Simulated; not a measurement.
# Na on the Hf(0001) surface

Na atoms on one face of a Hf(0001) slab of four planes, one for every four atoms of the outermost plane. The atoms were relaxed with PBEsol. Deeper planes are drawn paler.

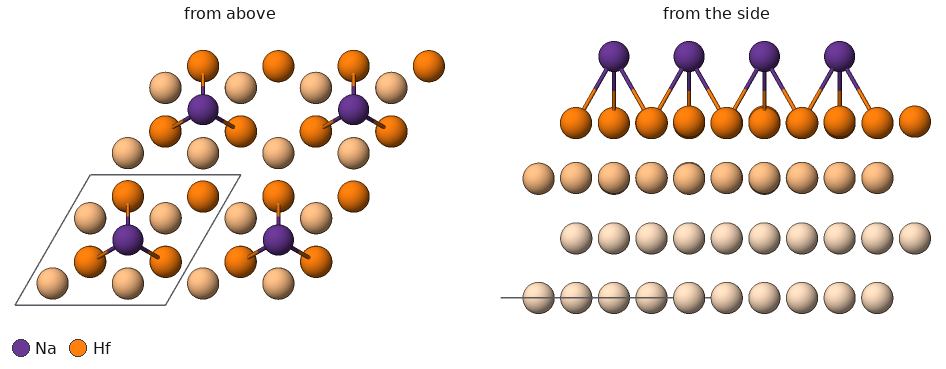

Each Na sits in a hollow between three atoms, 2.82 Å above the outermost plane of Hf, with Na–Hf distances of 3.39 Å. No atom of the second plane lies below it, which makes it the fcc hollow. Whether another site would be lower in energy isn't told by this run.

Run time: 5.2 min on 4 threads of Arm Neoverse V2, shared host (relaxation of atoms and DOS, PBEsol, NaHf16, 17 atoms, k-mesh 6×6×1, cutoff 420 eV).
